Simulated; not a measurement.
## Molecular dynamics, with input and output: CH6AlO2 (charge +1) (part 1 of 5)

- system: CH6AlO2, charge +1
- method: RKS B3LYP-D4/def2-SVP

It belongs to a series of runs on one base structure; here: dynamics from the highest image of the converged band. Figures and captions count atoms from 1; the log counts them from 0 in places.

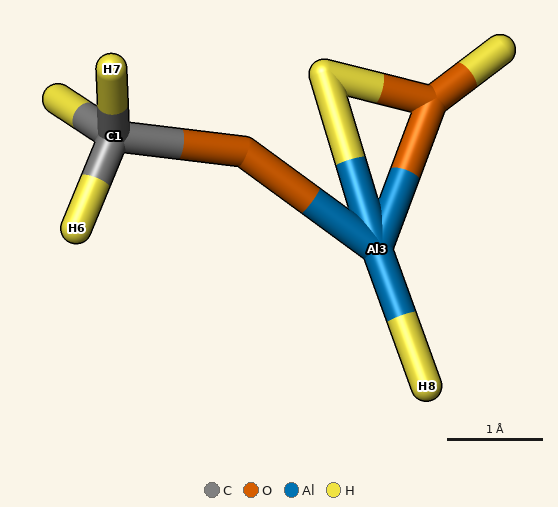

**Figure 1.** The input geometry (stick view, seen at a tilt; atoms are numbered from 1 in the order of the input). Sticks mark near contacts. Bond lengths as drawn: Al–H 1.54 to 1.94 Å, Al–O 1.75 to 1.77 Å, C–H 1.10 Å, C–O 1.44 Å and H–O 0.97 to 1.22 Å.

### Key numbers

- outcome: finished
- mean temperature over the second half: 385 K
- trajectory: 200 steps, 100 fs
- ensemble: nve
- temperature in the input: 100.0 K
- time step: 0.5 fs
- potential energy (last step): −11814.8968 eV
- mean-field energy (last step): −11814.7142 eV
- largest force (length of the vector) (last step): 2.830 eV/Å
- hardware: 2 threads of Arm Neoverse V2, 24 GiB of memory available, shared host
- wall time: 5.1 min (CPU time 9.8 min)
- peak memory: 0.17 GiB

### Remarks

So short a trajectory is not equilibrated.

### Input
```yaml
crystal:
  periodic: [false, false, false]
  atoms:
    - { symbol: C, position_ang: [-1.204568, 0.716156, -0.946879] }
    - { symbol: O, position_ang: [-0.181343, 0.109023, -0.136608] }
    - { symbol: Al, position_ang: [0.333398, -1.168403, 0.944908] }
    - { symbol: O, position_ang: [1.812559, -0.204843, 0.788677] }
    - { symbol: H, position_ang: [-0.837832, 0.800427, -1.978711] }
    - { symbol: H, position_ang: [-2.104777, 0.088165, -0.924062] }
    - { symbol: H, position_ang: [-1.43549, 1.712219, -0.545489] }
    - { symbol: H, position_ang: [-0.154957, -2.439633, 1.671768] }
    - { symbol: H, position_ang: [1.043737, 0.419941, 0.084479] }
    - { symbol: H, position_ang: [2.729284, -0.033042, 1.041906] }
total_charge: 1
basis:
  gaussian: { orbitals: def2-SVP }
hamiltonian:
  xc: b3lyp
  dispersion: d4
md:
  timestep: 0.5
  n_steps: 200
  ensemble: nve
  temperature: 100.0
  initial_velocities: maxwell_boltzmann
  seed: 6253
```

Command:
```bash
dft run input.yaml --threads 2 --pin off --max-ram 3072MiB --backend cpu --events-out ev --progress --plain --runs-dir out
```

### Log
```
Engine: dft, aarch64-unknown-linux-gnu
Functional definition: B3LYP
  parameter a0 = 0.2
  parameter ax = 0.72
  parameter ac = 0.81
  exchange = (1 - a0 - ax)*slater_x + ax*b88_x + a0*exact_x
  correlation = (1 - ac)*vwn_rpa_c + ac*lyp_c
944 factors; integrals over basis functions are off by at most 3.3e-4 eV
mean field evaluation 1: about -11797.4202 eV, gradient 9.6e1 eV
mean field evaluation 2: about -11745.4124 eV, gradient 1.8e2 eV
mean field evaluation 4: about -11814.0834 eV, gradient 1.8e1 eV
mean field evaluation 8: about -11814.6513 eV, gradient 1.3e-1 eV
mean field -11814.65135101 eV, -434.1804288912 hartree, gradient 3.8e-5 eV, S^2 0.000000; 0 other end points of the search recorded, 0 dependent functions left out
the calculation of the forces begins
reference -11814.65161400 eV, -434.1804385559 hartree; 20, 20 occupied and 70, 70 virtual orbitals, 944 factors
md step     0: t =     0.00 fs  T =   100.0 K  F+E_penalty+E_count = -11814.84967831 eV  E_kin = 0.103408 eV  conserved = -11814.74627031 eV  (24 SCF iters)
these checks for a lower state are left out or cut short: starts, cluster_reference, orbital_swaps, neighbouring_geometries, increment
944 factors; integrals over basis functions are off by at most 3.3e-4 eV
mean field evaluation 16: about -11814.6302 eV, gradient 8.8e-1 eV
mean field -11814.64709439 eV, -434.1802724634 hartree, gradient 7.7e-5 eV, S^2 0.000000; 0 other end points of the search recorded, 0 dependent functions left out
the calculation of the forces begins
reference -11814.64735702 eV, -434.1802821150 hartree; 20, 20 occupied and 70, 70 virtual orbitals, 944 factors
md step     1: t =     0.50 fs  T =    96.0 K  F+E_penalty+E_count = -11814.84548054 eV  E_kin = 0.099303 eV  conserved = -11814.74617790 eV  (26 SCF iters)
[... from here on the SCF iterations and repeated set-up lines of each step are left out, up to the last step ...]
md step     2: t =     1.00 fs  T =    86.1 K  F+E_penalty+E_count = -11814.83497539 eV  E_kin = 0.089082 eV  conserved = -11814.74589349 eV  (26 SCF iters)
md step     3: t =     1.50 fs  T =    74.5 K  F+E_penalty+E_count = -11814.82259843 eV  E_kin = 0.077040 eV  conserved = -11814.74555874 eV  (26 SCF iters)
md step     4: t =     2.00 fs  T =    65.9 K  F+E_penalty+E_count = -11814.81348292 eV  E_kin = 0.068112 eV  conserved = -11814.74537042 eV  (26 SCF iters)
md step     5: t =     2.50 fs  T =    62.9 K  F+E_penalty+E_count = -11814.81051109 eV  E_kin = 0.065076 eV  conserved = -11814.74543485 eV  (26 SCF iters)
md step     6: t =     3.00 fs  T =    64.8 K  F+E_penalty+E_count = -11814.81273391 eV  E_kin = 0.067051 eV  conserved = -11814.74568332 eV  (26 SCF iters)
md step     7: t =     3.50 fs  T =    68.1 K  F+E_penalty+E_count = -11814.81638014 eV  E_kin = 0.070444 eV  conserved = -11814.74593654 eV  (26 SCF iters)
md step     8: t =     4.00 fs  T =    69.1 K  F+E_penalty+E_count = -11814.81752176 eV  E_kin = 0.071473 eV  conserved = -11814.74604848 eV  (26 SCF iters)
md step     9: t =     4.50 fs  T =    66.1 K  F+E_penalty+E_count = -11814.81432361 eV  E_kin = 0.068337 eV  conserved = -11814.74598630 eV  (26 SCF iters)
md step    10: t =     5.00 fs  T =    59.8 K  F+E_penalty+E_count = -11814.80763378 eV  E_kin = 0.061823 eV  conserved = -11814.74581121 eV  (26 SCF iters)
md step    11: t =     5.50 fs  T =    52.7 K  F+E_penalty+E_count = -11814.80011087 eV  E_kin = 0.054494 eV  conserved = -11814.74561709 eV  (26 SCF iters)
md step    12: t =     6.00 fs  T =    47.7 K  F+E_penalty+E_count = -11814.79477389 eV  E_kin = 0.049290 eV  conserved = -11814.74548423 eV  (26 SCF iters)
md step    13: t =     6.50 fs  T =    46.7 K  F+E_penalty+E_count = -11814.79371259 eV  E_kin = 0.048252 eV  conserved = -11814.74546026 eV  (23 SCF iters)
md step    14: t =     7.00 fs  T =    50.0 K  F+E_penalty+E_count = -11814.79730348 eV  E_kin = 0.051747 eV  conserved = -11814.74555599 eV  (26 SCF iters)
md step    15: t =     7.50 fs  T =    56.4 K  F+E_penalty+E_count = -11814.80403385 eV  E_kin = 0.058290 eV  conserved = -11814.74574356 eV  (26 SCF iters)
md step    16: t =     8.00 fs  T =    62.9 K  F+E_penalty+E_count = -11814.81096924 eV  E_kin = 0.065014 eV  conserved = -11814.74595521 eV  (26 SCF iters)
md step    17: t =     8.50 fs  T =    66.5 K  F+E_penalty+E_count = -11814.81485547 eV  E_kin = 0.068762 eV  conserved = -11814.74609365 eV  (26 SCF iters)
md step    18: t =     9.00 fs  T =    65.3 K  F+E_penalty+E_count = -11814.81364599 eV  E_kin = 0.067577 eV  conserved = -11814.74606909 eV  (25 SCF iters)
md step    19: t =     9.50 fs  T =    59.9 K  F+E_penalty+E_count = -11814.80784466 eV  E_kin = 0.061983 eV  conserved = -11814.74586183 eV  (26 SCF iters)
md step    20: t =    10.00 fs  T =    53.3 K  F+E_penalty+E_count = -11814.80072323 eV  E_kin = 0.055155 eV  conserved = -11814.74556850 eV  (26 SCF iters)
md step    21: t =    10.50 fs  T =    49.7 K  F+E_penalty+E_count = -11814.79679486 eV  E_kin = 0.051430 eV  conserved = -11814.74536470 eV  (26 SCF iters)
md step    22: t =    11.00 fs  T =    52.0 K  F+E_penalty+E_count = -11814.79917188 eV  E_kin = 0.053793 eV  conserved = -11814.74537846 eV  (26 SCF iters)
md step    23: t =    11.50 fs  T =    60.0 K  F+E_penalty+E_count = -11814.80767614 eV  E_kin = 0.062094 eV  conserved = -11814.74558165 eV  (26 SCF iters)
md step    24: t =    12.00 fs  T =    71.0 K  F+E_penalty+E_count = -11814.81923548 eV  E_kin = 0.073414 eV  conserved = -11814.74582184 eV  (29 SCF iters)
md step    25: t =    12.50 fs  T =    81.4 K  F+E_penalty+E_count = -11814.83014454 eV  E_kin = 0.084192 eV  conserved = -11814.74595206 eV  (29 SCF iters)
md step    26: t =    13.00 fs  T =    89.3 K  F+E_penalty+E_count = -11814.83830887 eV  E_kin = 0.092381 eV  conserved = -11814.74592836 eV  (29 SCF iters)
md step    27: t =    13.50 fs  T =    95.0 K  F+E_penalty+E_count = -11814.84400320 eV  E_kin = 0.098196 eV  conserved = -11814.74580695 eV  (29 SCF iters)
md step    28: t =    14.00 fs  T =   100.0 K  F+E_penalty+E_count = -11814.84910191 eV  E_kin = 0.103419 eV  conserved = -11814.74568320 eV  (29 SCF iters)
md step    29: t =    14.50 fs  T =   106.4 K  F+E_penalty+E_count = -11814.85564474 eV  E_kin = 0.110009 eV  conserved = -11814.74563621 eV  (29 SCF iters)
md step    30: t =    15.00 fs  T =   115.0 K  F+E_penalty+E_count = -11814.86459834 eV  E_kin = 0.118897 eV  conserved = -11814.74570125 eV  (28 SCF iters)
md step    31: t =    15.50 fs  T =   125.1 K  F+E_penalty+E_count = -11814.87527715 eV  E_kin = 0.129413 eV  conserved = -11814.74586415 eV  (28 SCF iters)
md step    32: t =    16.00 fs  T =   134.9 K  F+E_penalty+E_count = -11814.88554809 eV  E_kin = 0.139484 eV  conserved = -11814.74606376 eV  (28 SCF iters)
md step    33: t =    16.50 fs  T =   141.7 K  F+E_penalty+E_count = -11814.89276438 eV  E_kin = 0.146558 eV  conserved = -11814.74620634 eV  (29 SCF iters)
md step    34: t =    17.00 fs  T =   144.1 K  F+E_penalty+E_count = -11814.89519575 eV  E_kin = 0.149000 eV  conserved = -11814.74619569 eV  (28 SCF iters)
md step    35: t =    17.50 fs  T =   142.6 K  F+E_penalty+E_count = -11814.89345561 eV  E_kin = 0.147470 eV  conserved = -11814.74598595 eV  (28 SCF iters)
md step    36: t =    18.00 fs  T =   140.7 K  F+E_penalty+E_count = -11814.89112095 eV  E_kin = 0.145486 eV  conserved = -11814.74563513 eV  (25 SCF iters)
md step    37: t =    18.50 fs  T =   143.6 K  F+E_penalty+E_count = -11814.89376185 eV  E_kin = 0.148446 eV  conserved = -11814.74531606 eV  (29 SCF iters)
md step    38: t =    19.00 fs  T =   155.7 K  F+E_penalty+E_count = -11814.90629382 eV  E_kin = 0.161056 eV  conserved = -11814.74523807 eV  (29 SCF iters)
md step    39: t =    19.50 fs  T =   178.3 K  F+E_penalty+E_count = -11814.92985412 eV  E_kin = 0.184349 eV  conserved = -11814.74550469 eV  (28 SCF iters)
md step    40: t =    20.00 fs  T =   207.2 K  F+E_penalty+E_count = -11814.96030193 eV  E_kin = 0.214287 eV  conserved = -11814.74601447 eV  (29 SCF iters)
md step    41: t =    20.50 fs  T =   235.2 K  F+E_penalty+E_count = -11814.98976945 eV  E_kin = 0.243260 eV  conserved = -11814.74650928 eV  (29 SCF iters)
md step    42: t =    21.00 fs  T =   255.1 K  F+E_penalty+E_count = -11815.01053885 eV  E_kin = 0.263793 eV  conserved = -11814.74674550 eV  (28 SCF iters)
md step    43: t =    21.50 fs  T =   263.2 K  F+E_penalty+E_count = -11815.01877506 eV  E_kin = 0.272142 eV  conserved = -11814.74663258 eV  (28 SCF iters)
md step    44: t =    22.00 fs  T =   260.9 K  F+E_penalty+E_count = -11815.01601371 eV  E_kin = 0.269766 eV  conserved = -11814.74624778 eV  (28 SCF iters)
md step    45: t =    22.50 fs  T =   253.7 K  F+E_penalty+E_count = -11815.00808973 eV  E_kin = 0.262332 eV  conserved = -11814.74575740 eV  (29 SCF iters)
md step    46: t =    23.00 fs  T =   248.8 K  F+E_penalty+E_count = -11815.00260127 eV  E_kin = 0.257268 eV  conserved = -11814.74533309 eV  (29 SCF iters)
md step    47: t =    23.50 fs  T =   252.5 K  F+E_penalty+E_count = -11815.00619908 eV  E_kin = 0.261096 eV  conserved = -11814.74510341 eV  (29 SCF iters)
md step    48: t =    24.00 fs  T =   268.2 K  F+E_penalty+E_count = -11815.02250210 eV  E_kin = 0.277363 eV  conserved = -11814.74513912 eV  (29 SCF iters)
md step    49: t =    24.50 fs  T =   295.4 K  F+E_penalty+E_count = -11815.05094338 eV  E_kin = 0.305494 eV  conserved = -11814.74544974 eV  (28 SCF iters)
md step    50: t =    25.00 fs  T =   329.5 K  F+E_penalty+E_count = -11815.08665429 eV  E_kin = 0.340681 eV  conserved = -11814.74597352 eV  (28 SCF iters)
md step    51: t =    25.50 fs  T =   362.6 K  F+E_penalty+E_count = -11815.12153437 eV  E_kin = 0.374971 eV  conserved = -11814.74656357 eV  (28 SCF iters)
md step    52: t =    26.00 fs  T =   386.5 K  F+E_penalty+E_count = -11815.14667281 eV  E_kin = 0.399683 eV  conserved = -11814.74699031 eV  (29 SCF iters, 3 dispersion substeps)
md step    53: t =    26.50 fs  T =   395.5 K  F+E_penalty+E_count = -11815.15596889 eV  E_kin = 0.408966 eV  conserved = -11814.74700289 eV  (28 SCF iters, 3 dispersion substeps)
md step    54: t =    27.00 fs  T =   390.1 K  F+E_penalty+E_count = -11815.14986674 eV  E_kin = 0.403383 eV  conserved = -11814.74648374 eV  (25 SCF iters, 3 dispersion substeps)
md step    55: t =    27.50 fs  T =   378.3 K  F+E_penalty+E_count = -11815.13684959 eV  E_kin = 0.391224 eV  conserved = -11814.74562580 eV  (28 SCF iters, 3 dispersion substeps)
md step    56: t =    28.00 fs  T =   372.6 K  F+E_penalty+E_count = -11815.13022522 eV  E_kin = 0.385294 eV  conserved = -11814.74493112 eV  (28 SCF iters, 3 dispersion substeps)
md step    57: t =    28.50 fs  T =   382.6 K  F+E_penalty+E_count = -11815.14053203 eV  E_kin = 0.395648 eV  conserved = -11814.74488375 eV  (28 SCF iters, 3 dispersion substeps)
md step    58: t =    29.00 fs  T =   409.0 K  F+E_penalty+E_count = -11815.16846183 eV  E_kin = 0.422935 eV  conserved = -11814.74552721 eV  (28 SCF iters, 3 dispersion substeps)
md step    59: t =    29.50 fs  T =   442.7 K  F+E_penalty+E_count = -11815.20424922 eV  E_kin = 0.457828 eV  conserved = -11814.74642164 eV  (28 SCF iters, 3 dispersion substeps)
md step    60: t =    30.00 fs  T =   471.0 K  F+E_penalty+E_count = -11815.23412424 eV  E_kin = 0.487092 eV  conserved = -11814.74703240 eV  (28 SCF iters, 3 dispersion substeps)
md step    61: t =    30.50 fs  T =   484.7 K  F+E_penalty+E_count = -11815.24834516 eV  E_kin = 0.501238 eV  conserved = -11814.74710731 eV  (28 SCF iters, 3 dispersion substeps)
md step    62: t =    31.00 fs  T =   482.1 K  F+E_penalty+E_count = -11815.24527313 eV  E_kin = 0.498547 eV  conserved = -11814.74672652 eV  (29 SCF iters, 3 dispersion substeps)
md step    63: t =    31.50 fs  T =   468.4 K  F+E_penalty+E_count = -11815.23044676 eV  E_kin = 0.484313 eV  conserved = -11814.74613364 eV  (28 SCF iters, 3 dispersion substeps)
md step    64: t =    32.00 fs  T =   452.0 K  F+E_penalty+E_count = -11815.21295533 eV  E_kin = 0.467385 eV  conserved = -11814.74557074 eV  (28 SCF iters, 3 dispersion substeps)
md step    65: t =    32.50 fs  T =   441.4 K  F+E_penalty+E_count = -11815.20161909 eV  E_kin = 0.456413 eV  conserved = -11814.74520566 eV  (29 SCF iters, 3 dispersion substeps)
md step    66: t =    33.00 fs  T =   442.0 K  F+E_penalty+E_count = -11815.20222185 eV  E_kin = 0.457096 eV  conserved = -11814.74512631 eV  (29 SCF iters, 3 dispersion substeps)
md step    67: t =    33.50 fs  T =   455.2 K  F+E_penalty+E_count = -11815.21601605 eV  E_kin = 0.470663 eV  conserved = -11814.74535258 eV  (29 SCF iters, 3 dispersion substeps)
md step    68: t =    34.00 fs  T =   477.3 K  F+E_penalty+E_count = -11815.23939475 eV  E_kin = 0.493559 eV  conserved = -11814.74583594 eV  (28 SCF iters, 3 dispersion substeps)
md step    69: t =    34.50 fs  T =   501.2 K  F+E_penalty+E_count = -11815.26474653 eV  E_kin = 0.518303 eV  conserved = -11814.74644349 eV  (28 SCF iters, 3 dispersion substeps)
md step    70: t =    35.00 fs  T =   518.1 K  F+E_penalty+E_count = -11815.28268434 eV  E_kin = 0.535735 eV  conserved = -11814.74694951 eV  (28 SCF iters, 3 dispersion substeps)
md step    71: t =    35.50 fs  T =   520.8 K  F+E_penalty+E_count = -11815.28566534 eV  E_kin = 0.538586 eV  conserved = -11814.74707980 eV  (28 SCF iters, 3 dispersion substeps)
md step    72: t =    36.00 fs  T =   508.2 K  F+E_penalty+E_count = -11815.27216288 eV  E_kin = 0.525507 eV  conserved = -11814.74665594 eV  (25 SCF iters, 3 dispersion substeps)
md step    73: t =    36.50 fs  T =   486.7 K  F+E_penalty+E_count = -11815.24911915 eV  E_kin = 0.503317 eV  conserved = -11814.74580193 eV  (28 SCF iters, 3 dispersion substeps)
md step    74: t =    37.00 fs  T =   468.8 K  F+E_penalty+E_count = -11815.22973787 eV  E_kin = 0.484730 eV  conserved = -11814.74500822 eV  (28 SCF iters, 3 dispersion substeps)
md step    75: t =    37.50 fs  T =   465.3 K  F+E_penalty+E_count = -11815.22601592 eV  E_kin = 0.481181 eV  conserved = -11814.74483457 eV  (29 SCF iters, 3 dispersion substeps)
md step    76: t =    38.00 fs  T =   478.8 K  F+E_penalty+E_count = -11815.24055254 eV  E_kin = 0.495136 eV  conserved = -11814.74541626 eV  (29 SCF iters, 3 dispersion substeps)
md step    77: t =    38.50 fs  T =   501.2 K  F+E_penalty+E_count = -11815.26461625 eV  E_kin = 0.518291 eV  conserved = -11814.74632547 eV  (29 SCF iters, 3 dispersion substeps)
md step    78: t =    39.00 fs  T =   519.7 K  F+E_penalty+E_count = -11815.28437169 eV  E_kin = 0.537401 eV  conserved = -11814.74697034 eV  (29 SCF iters, 3 dispersion substeps)
md step    79: t =    39.50 fs  T =   524.7 K  F+E_penalty+E_count = -11815.28968329 eV  E_kin = 0.542632 eV  conserved = -11814.74705121 eV  (28 SCF iters, 3 dispersion substeps)
md step    80: t =    40.00 fs  T =   514.7 K  F+E_penalty+E_count = -11815.27887892 eV  E_kin = 0.532231 eV  conserved = -11814.74664826 eV  (28 SCF iters, 3 dispersion substeps)
md step    81: t =    40.50 fs  T =   495.0 K  F+E_penalty+E_count = -11815.25785957 eV  E_kin = 0.511828 eV  conserved = -11814.74603123 eV  (29 SCF iters, 3 dispersion substeps)
md step    82: t =    41.00 fs  T =   474.5 K  F+E_penalty+E_count = -11815.23610801 eV  E_kin = 0.490645 eV  conserved = -11814.74546332 eV  (29 SCF iters, 3 dispersion substeps)
md step    83: t =    41.50 fs  T =   461.7 K  F+E_penalty+E_count = -11815.22254696 eV  E_kin = 0.477430 eV  conserved = -11814.74511720 eV  (29 SCF iters, 3 dispersion substeps)
md step    84: t =    42.00 fs  T =   461.9 K  F+E_penalty+E_count = -11815.22268753 eV  E_kin = 0.477615 eV  conserved = -11814.74507213 eV  (28 SCF iters, 3 dispersion substeps)
md step    85: t =    42.50 fs  T =   475.7 K  F+E_penalty+E_count = -11815.23725415 eV  E_kin = 0.491919 eV  conserved = -11814.74533475 eV  (29 SCF iters, 3 dispersion substeps)
md step    86: t =    43.00 fs  T =   499.2 K  F+E_penalty+E_count = -11815.26205639 eV  E_kin = 0.516211 eV  conserved = -11814.74584535 eV  (28 SCF iters, 3 dispersion substeps)
md step    87: t =    43.50 fs  T =   524.7 K  F+E_penalty+E_count = -11815.28902160 eV  E_kin = 0.542557 eV  conserved = -11814.74646447 eV  (28 SCF iters, 3 dispersion substeps)
md step    88: t =    44.00 fs  T =   543.1 K  F+E_penalty+E_count = -11815.30853674 eV  E_kin = 0.561573 eV  conserved = -11814.74696374 eV  (28 SCF iters, 3 dispersion substeps)
md step    89: t =    44.50 fs  T =   547.4 K  F+E_penalty+E_count = -11815.31312405 eV  E_kin = 0.566056 eV  conserved = -11814.74706820 eV  (25 SCF iters, 3 dispersion substeps)
md step    90: t =    45.00 fs  T =   536.7 K  F+E_penalty+E_count = -11815.30162483 eV  E_kin = 0.555020 eV  conserved = -11814.74660470 eV  (25 SCF iters, 3 dispersion substeps)
md step    91: t =    45.50 fs  T =   518.2 K  F+E_penalty+E_count = -11815.28156307 eV  E_kin = 0.535848 eV  conserved = -11814.74571543 eV  (25 SCF iters, 3 dispersion substeps)
md step    92: t =    46.00 fs  T =   504.5 K  F+E_penalty+E_count = -11815.26665222 eV  E_kin = 0.521732 eV  conserved = -11814.74492018 eV  (25 SCF iters, 3 dispersion substeps)
md step    93: t =    46.50 fs  T =   506.8 K  F+E_penalty+E_count = -11815.26889392 eV  E_kin = 0.524100 eV  conserved = -11814.74479414 eV  (25 SCF iters, 3 dispersion substeps)
md step    94: t =    47.00 fs  T =   526.8 K  F+E_penalty+E_count = -11815.29016105 eV  E_kin = 0.544710 eV  conserved = -11814.74545098 eV  (28 SCF iters, 3 dispersion substeps)
md step    95: t =    47.50 fs  T =   555.2 K  F+E_penalty+E_count = -11815.32056561 eV  E_kin = 0.574146 eV  conserved = -11814.74641964 eV  (28 SCF iters, 3 dispersion substeps)
md step    96: t =    48.00 fs  T =   578.5 K  F+E_penalty+E_count = -11815.34531336 eV  E_kin = 0.598232 eV  conserved = -11814.74708087 eV  (28 SCF iters, 3 dispersion substeps)
md step    97: t =    48.50 fs  T =   586.8 K  F+E_penalty+E_count = -11815.35393466 eV  E_kin = 0.606797 eV  conserved = -11814.74713808 eV  (28 SCF iters, 3 dispersion substeps)
md step    98: t =    49.00 fs  T =   578.6 K  F+E_penalty+E_count = -11815.34504126 eV  E_kin = 0.598351 eV  conserved = -11814.74669072 eV  (28 SCF iters, 3 dispersion substeps)
md step    99: t =    49.50 fs  T =   560.0 K  F+E_penalty+E_count = -11815.32516320 eV  E_kin = 0.579134 eV  conserved = -11814.74602902 eV  (28 SCF iters, 3 dispersion substeps)
md step   100: t =    50.00 fs  T =   540.6 K  F+E_penalty+E_count = -11815.30444140 eV  E_kin = 0.559009 eV  conserved = -11814.74543196 eV  (29 SCF iters, 3 dispersion substeps)
md step   101: t =    50.50 fs  T =   529.1 K  F+E_penalty+E_count = -11815.29222990 eV  E_kin = 0.547148 eV  conserved = -11814.74508219 eV  (28 SCF iters, 3 dispersion substeps)
md step   102: t =    51.00 fs  T =   530.9 K  F+E_penalty+E_count = -11815.29408076 eV  E_kin = 0.549019 eV  conserved = -11814.74506190 eV  (29 SCF iters, 3 dispersion substeps)
md step   103: t =    51.50 fs  T =   546.3 K  F+E_penalty+E_count = -11815.31032343 eV  E_kin = 0.564951 eV  conserved = -11814.74537198 eV  (29 SCF iters, 3 dispersion substeps)
md step   104: t =    52.00 fs  T =   570.6 K  F+E_penalty+E_count = -11815.33603117 eV  E_kin = 0.590092 eV  conserved = -11814.74593880 eV  (29 SCF iters, 3 dispersion substeps)
```
